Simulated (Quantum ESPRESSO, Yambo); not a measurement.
# Te2W (2H monolayer): G0W0 with Yambo, start to end, part 3 of 3

How does a plane-wave GW calculation on Te2W (2H monolayer) run from the first input to the gap?

Quantum ESPRESSO 7.5 and Yambo 5.3.0; PBE and many-body steps on it, plane waves. Known limits of the many-body steps: not at the basis limit; no spin-orbit coupling.

So far. Step 3 (Bands along the symmetry lines): The gap is 1.052 eV, as in the run before at this level. Step 4 (Empty states on the mesh, 6×6×1 mesh, 84 bands): On this mesh the gap is 1.052 eV.

## 6. Screening and self-energy, 6×6×1 mesh, 84 bands, screening to 74.8 eV

G0W0 replaces the xc potential by the self-energy, built once from these orbitals. Only a window of levels is corrected, while the sums run over the empty bands that the input names.

This step: G0W0 on PBE, plane waves, norm-conserving pseudopotentials.

Input file gw1.in:

```
HF_and_locXC
gw0
dyson
ppa
em1d
rim_cut
rim_w
RandQpts= 3000000
RandGvec= 100 RL
CUTGeo= "slab z"
RandGvecW= 9 RL
EXXRLvcs= 88 Ry
VXCRLvcs= 352 Ry
Chimod= "HARTREE"
% BndsRnXp
 1 | 84 |
%
NGsBlkXp= 5.5 Ry
% LongDrXp
 1 | 1 | 0 |
%
% GbndRnge
 1 | 84 |
%
DysSolver= "n"
ExtendOut
PPAPntXp= 27.21138 eV
% QPkrange
 1 | 7 | 23 | 36 |
%
```

On the command line:

```bash
OMP_NUM_THREADS=1 mpirun -n 4 yambo -F gw1.in -J gw1 -C gw1 > gw1.log
```

Log:

```text
 Yambo, version 5.3.0

 [02] CORE Variables Setup
 =========================

  [... cell, symmetries and grids as in the set-up ...]

  [02.05] Energies & Occupations
  ==============================

  [X] === General ===
  [X] Electronic Temperature                        :  0.000000  0.000000 [eV K]
  [X] Bosonic    Temperature                        :  0.000000  0.000000 [eV K]
  [X] Finite Temperature mode                       : no
  [X] El. density                                   :  0.33169E+24 [cm-3]
  [X] Fermi Level                                   :  2.903860 [eV]

  [X] === Gaps and Widths ===
  [X] Conduction Band Min                           :  1.051636 [eV]
  [X] Valence Band Max                              :  0.000000 [eV]
  [X] Filled Bands                                  :  31
  [X] Empty Bands                                   :   32   84
  [X] Direct Gap                                    :  1.051636 [eV]
  [X] Direct Gap localized at k                     :   7
  [X] Indirect Gap                                  :  1.051636 [eV]
  [X] Indirect Gap between kpts                     :   7   7
  [X] Last valence band width                       :  0.859824 [eV]
  [X] 1st conduction band width                     :  1.956921 [eV]

 [03] Transferred momenta grid and indexing
 ==========================================

 IBZ Q-points                                      :   7
 BZ  Q-points                                      :   36

 K/Q-points units:
 rlu = crystal or reduced units; cc = cartesian coordinates; iku = interal k-units

 Q [1]          [rlu]:  0.000000  0.000000  0.000000
 Q [2]          [rlu]:  0.17276E-16  0.16667       0.0000
 Q [3]          [rlu]:  0.34551E-16  0.33333       0.0000
 Q [4]          [rlu]: -0.51827E-16 -0.50000       0.0000
 Q [5]          [rlu]:  0.166667  0.166667  0.000000
 Q [6]          [rlu]:  0.166667  0.333333  0.000000
 Q [7]          [rlu]:  0.333333  0.333333  0.000000

 [04] Coloumb potential Random Integration (RIM)
 ===============================================

 Performing RIM of v_slab

  [04.01] RIM initialization
  ==========================

  * Diagonal components only detected *

  8 x (sBL volume)        :  0.043699 [a.u.]
  sBZ random points       :  3000000
  Points outside the sBZ  :  24000829
  RL volume               :  0.196647 [a.u.]
  Integrated volume       :  0.196640 [a.u.]

  [04.02] RIM integrals
  =====================

  Gamma point sphere radius             :  0.042166 [a.u.]
  Points outside the sphere             :  2398884
  [Int_sBZ(q=0) 1/q^2]*(Vol_sBZ)^(-1/3) =:  7.596472
                                 should be <:  7.795600

  Summary of Coulomb integrals for non-metallic bands |Q|[au] RIM/Bare

  Q [1] 0.100000E-4 0.974456 * Q [2] 0.179581 1.054347
  Q [5] 0.311044 1.038566 * Q [3] 0.359163 1.031569
  Q [6] 0.475128 1.019715 * Q [4] 0.538744 1.015331
  Q [7] 0.622088 1.011717
  Non-periodic chartesian directions : none
  Optical renormalization            :  32.12534 [au]
  Polarizability dimension           : length

 [05] Coloumb potential CutOffslab
 =================================

 Cut directionsZ
 Slab Cutoff:Z
 Symmetry test passed : yes

 [06] Dipoles
 ============

  [06.01] Setup: observables and procedures
  =========================================

  [WARNING] [x,Vnl] slows the Dipoles computation. To neglect it rename the ns.kb_pp file

 [07] Dynamic Dielectric Matrix (PPA)
 ====================================

 [WR./gw1//ndb.pp]---------------------------------------------------------------
  Brillouin Zone Q/K grids (IBZ/BZ)                :    7   36    7   36
  RL vectors                                       :  21101 [WF]
  Coulomb cutoff potential                         : slab z
  Electronic Temperature                           :  0.000000 [K]
  Bosonic    Temperature                           :  0.000000 [K]
  PPA    diel. fun.  energies                      : Perdew, Burke & Ernzerhof(X)+Perdew, Burke & Ernzerhof(C)
  wavefunctions                                    : Perdew, Burke & Ernzerhof(X)+Perdew, Burke & Ernzerhof(C)
  Global Gauge                                     : length
  X matrix size                                    :   343
  X band range                                     :    1   84
  X e/h energy range                               : -1.000000 -1.000000 [eV]
  X Time ordering                                  : R
  X Hxc Kernel                                     : HARTREE
  X Drude frequency                                :  0.000000  0.000000
  X poles                                          :  100.0000 [o/o]
  RL vectors in the sum                            :  21101
  [r,Vnl] included                                 : yes
  Field direction                                  :  0.707107E-5  0.707107E-5   0.00000
  BZ energy Double Grid                            : no
  BZ energy DbGd points                            : 0
  BZ Q point size factor                           : -1.000000
  X Optical Averaged directions                    : none

 [08] Local Exchange-Correlation + Non-Local Fock
 ================================================

 [VXC] Plane waves :  140513
 [EXS] Plane waves :  17501

 QP @ state[ 1 ] K range:   1   7
 QP @ state[ 1 ] b range:   23   36

 [xc] Functional : Perdew, Burke & Ernzerhof(X)+Perdew, Burke & Ernzerhof(C)
 [xc] LIBXC used to calculate xc functional
  PP Number of Atomic Species                      :  2
  NLCC RL compoments                               :  140513
  PP Number of Atomic Species                      :  2
  NLCC RL compoments                               :  140513

 [xc] E_xc :  -48.53674 [Ha]
      E_xc :  -97.07349 [Ry]

  Local XC kind (lXC) : Perdew, Burke & Ernzerhof(X)+Perdew, Burke & Ernzerhof(C)
  Non-Local XC kind (nlXC) : Hartree-Fock

  Corrections @ K [1] :  [eV]
 <23|nlXC|23> = -20.53033  0.11750E-16 <23|lXC|23> = -13.63367  0.000000
 <24|nlXC|24> = -20.47880 -0.26421E-16 <24|lXC|24> = -14.10595  0.000000
 <25|nlXC|25> = -15.90010 -0.10727E-17 <25|lXC|25> = -11.96339  0.000000
 <26|nlXC|26> = -14.07097  0.10663E-16 <26|lXC|26> = -11.56050  0.000000
 <27|nlXC|27> = -16.54223  0.12922E-16 <27|lXC|27> = -14.81148  0.000000
 <28|nlXC|28> = -16.54220  0.14704E-17 <28|lXC|28> = -14.81146  0.000000
 <29|nlXC|29> = -16.56395  0.32060E-17 <29|lXC|29> = -15.69478  0.75527E-15
 <30|nlXC|30> = -16.56393  0.88972E-17 <30|lXC|30> = -15.69476  0.15105E-14
 <31|nlXC|31> = -14.81873 -0.11311E-16 <31|lXC|31> = -14.15361  0.000000
 <32|nlXC|32> = -10.57846  0.26159E-17 <32|lXC|32> = -14.71677  0.000000
[...]
Corrections @ K [2] :  [eV]
[...]
Corrections @ K [3] :  [eV]
[...]
Corrections @ K [4] :  [eV]
[...]
Corrections @ K [5] :  [eV]
[...]
Corrections @ K [6] :  [eV]
[...]
Corrections @ K [7] :  [eV]
[...]
<32|nlXC|32> = -11.44504  0.25250E-17 <32|lXC|32> = -15.56507  0.000000
 <33|nlXC|33> = -9.681707  0.42639E-17 <33|lXC|33> = -13.95713  0.000000
 <34|nlXC|34> = -10.79245 -0.28390E-17 <34|lXC|34> = -15.89141  0.000000
 <35|nlXC|35> = -6.297257 -0.73521E-18 <35|lXC|35> = -10.89087  0.000000
 <36|nlXC|36> = -10.53683 -0.76972E-18 <36|lXC|36> = -16.05848  0.000000

  [08.01] Hartree-Fock occupations report
  =======================================

  [Hartree-Fock] === General ===
  [Hartree-Fock] Electronic Temperature             :  0.000000  0.000000 [eV K]
  [Hartree-Fock] Bosonic    Temperature             :  0.000000  0.000000 [eV K]
  [Hartree-Fock] Finite Temperature mode            : no
  [Hartree-Fock] El. density                        :  0.33169E+24 [cm-3]
  [Hartree-Fock] Fermi Level                        :  2.903860 [eV]

  [Hartree-Fock] === Gaps and Widths ===
  [Hartree-Fock] Conduction Band Min                :  5.170204 [eV]
  [Hartree-Fock] Valence Band Max                   : -0.027333 [eV]
  [Hartree-Fock] Filled Bands                       :  31
  [Hartree-Fock] Empty Bands                        :   32   84
  [Hartree-Fock] Direct Gap                         :  5.198992 [eV]
  [Hartree-Fock] Direct Gap localized at k          :   7
  [Hartree-Fock] Indirect Gap                       :  5.197537 [eV]
  [Hartree-Fock] Indirect Gap between kpts          :   7   5
  [Hartree-Fock] Last valence band width            :  2.192306 [eV]
  [Hartree-Fock] 1st conduction band width          :  1.976659 [eV]

 [09] Dyson equation: Newton solver
 ==================================

  [09.01] RIM-W interpolation
  ===========================

  [WARNING] RIM-W works only for 2D semiconductors with slab cutoff
  Found compatible q grid: 2D
  q_min[ 1 ]:  0.16667      0.29064E-11   0.0000     [rlu]
   0.166667  0.083333  0.000000 [iku]
  q_min[ 2 ]:  0.17276E-16  0.16667       0.0000     [rlu]
  -0.54011E-11  0.16667       0.0000     [iku]
  G-vectors :   9
  G-vectors loaded:   63
  Number of interpolated frequencies:  2

  Evaluating coefficients q = 0
  Evaluating coefficients q = 0

  [09.02] RIM-W integrals
  =======================

  8 x (sBL volume)        :  0.043699 [a.u.]
  sBZ random points       :  3000000
  Points outside the sBZ  :  24000829
  RL volume               :  0.196647 [a.u.]
  Integrated volume       :  0.196640 [a.u.]

  [09.03] RIM integrals
  =====================

  Comparison between head Wc = W - v averages: < Wc > [au] RIM-W/RIM

   < -Wc [Q = 1] > 0.427658E-1 0.851915E-4 * < -Wc [Q = 2] > 0.005417 0.005234
   < -Wc [Q = 3] > 0.966471E-3 0.948167E-3 * < -Wc [Q = 4] > 0.328962E-3 0.325664E-3
   < -Wc [Q = 5] > 0.001402 0.001369 * < -Wc [Q = 6] > 0.463725E-3 0.458634E-3
   < -Wc [Q = 7] > 0.222140E-3 0.220708E-3

  Comparison between head Wc = W - v averages: < Wc > [au] RIM-W/RIM

   < -Wc [G = 1,G`=0] > 0.427658E-1 0.851915E-4 * < -Wc [G = 2,G`=0] >-0.002461 0.000000
   < -Wc [G = 3,G`=0] >-0.002461 0.000000 * < -Wc [G = 4,G`=0] >-0.344101E-4  0.00000
   < -Wc [G = 5,G`=0] >-0.344101E-4  0.00000 * < -Wc [G = 6,G`=0] > 0.175108E-3  0.00000
   < -Wc [G = 7,G`=0] > 0.175108E-3  0.00000 * < -Wc [G = 8,G`=0] >-0.179844E-4  0.00000
   < -Wc [G = 9,G`=0] >-0.179844E-4  0.00000

 [10] G0W0 (W PPA)
 =================

 [  GW  ] Bands range     :    1   84
 [GW/PPA] G damping       :  0.100000 [eV]

 QP @ state[ 1 ] K range:   1   7
 QP @ state[ 1 ] b range:   23   36

  Sc/G bands                                       :    1   84
  Sc/G damping                                     :  0.100000 ev
  Sc bands terminator                              : no
  Sx RL components                                 :  17501

  QP @ state[ 1 ] K range                          :   1   7
  QP @ state[ 1 ] b range                          :   23   36
  GF energies kind                                 : Perdew, Burke & Ernzerhof(X)+Perdew, Burke & Ernzerhof(C)
  GF WF`s kind                                     : Perdew, Burke & Ernzerhof(X)+Perdew, Burke & Ernzerhof(C)
  Xs energies kind                                 : Perdew, Burke & Ernzerhof(X)+Perdew, Burke & Ernzerhof(C)
  Xs WF`s kind                                     : Perdew, Burke & Ernzerhof(X)+Perdew, Burke & Ernzerhof(C)

 [14] Game Over & Game summary
```

Numbers from this step:

```yaml
g0w0_gap_on_the_mesh: 1.767 eV
starting_gap_on_the_mesh: 1.052 eV
k_of_the_valence_top: 0.3333, 0.3333, 0
k_of_the_conduction_bottom: 0.3333, 0.3333, 0
least_direct_g0w0_gap_on_the_computed_points: 1.767 eV
z_at_the_valence_top: 0.7295
z_at_the_conduction_bottom: 0.7249
```

The gap on the mesh goes from 1.05 eV to 1.77 eV, a correction of +0.72 eV.

Limits: finite bands, cutoff and mesh; no spin-orbit coupling. v1 is the top filled band, c1 the lowest empty one. Levels before and after the correction, in eV, zero at the valence-band top of each column:

```csv
,conduction bottom,valence top
Kohn-Sham,1.05,0.00
G0W0,1.77,0.00
```

```csv
,level,energy (eV)
Kohn-Sham,(0.333 0.333 0) v4,-3.196
Kohn-Sham,(0.333 0.333 0) v3,-3.173
Kohn-Sham,(0.333 0.333 0) v2,-1.894
Kohn-Sham,(0.333 0.333 0) v1,0.000
Kohn-Sham,(0.333 0.333 0) c1,1.052
Kohn-Sham,(0.333 0.333 0) c2,2.068
Kohn-Sham,(0.333 0.333 0) c3,2.794
Kohn-Sham,(0.333 0.333 0) c4,4.199
G0W0,(0.333 0.333 0) v4,-3.734
G0W0,(0.333 0.333 0) v3,-3.842
G0W0,(0.333 0.333 0) v2,-2.308
G0W0,(0.333 0.333 0) v1,0.000
G0W0,(0.333 0.333 0) c1,1.767
G0W0,(0.333 0.333 0) c2,2.642
G0W0,(0.333 0.333 0) c3,3.551
G0W0,(0.333 0.333 0) c4,4.568
```

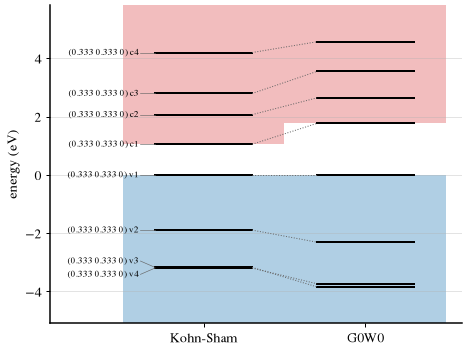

Levels before and after the correction. Shaded: valence and conduction bands.

## 7. Where the time went

Times are wall times on the hardware named with each run. The host was busy with other work, so they are no guide to cost.

```
                          step     time  memory (GiB)
                  ground state  1.9 min          0.93
bands along the symmetry lines     32 s          0.67
      empty states on the mesh     46 s          0.96
```

## 8. Results

```
PBE gap              : 1.05 eV, direct
G0W0 gap on the mesh : 1.77 eV
GW settings          : 6×6×1 mesh, 84 bands, screening to 74.8 eV, Godby-Needs plasmon pole
known limits         : not at the basis limit; no spin-orbit coupling
```

**Reading.** G0W0 moves the gap on the mesh from 1.05 eV to 1.77 eV (+0.72 eV), with Z of 0.73 and 0.72 at the edges. The dearest step here is «screening and self-energy». Bands and cutoff are finite, so the gap is not at the basis limit. The miss can reach some tenths of an eV and take either sign; the mesh is an error of its own. The many-body steps are scalar-relativistic: spin-orbit coupling is not in them.

[Paths, hosts, dates, memory and timing lines, banners, echoed tables and standing remarks are left out of the program output.]

[Logs are printed without paths, hosts, clocks, repeated set-up lines and the standing remarks that a program may print on its own settings, such as how far it seeks lower states.]

[Runs of the session that timed out or met a known fault of the program may be left out.]

[Hosts, paths, dates, database ids (printed as entryN), source tags and the programs' standing remarks are cut or masked in the printed files.]
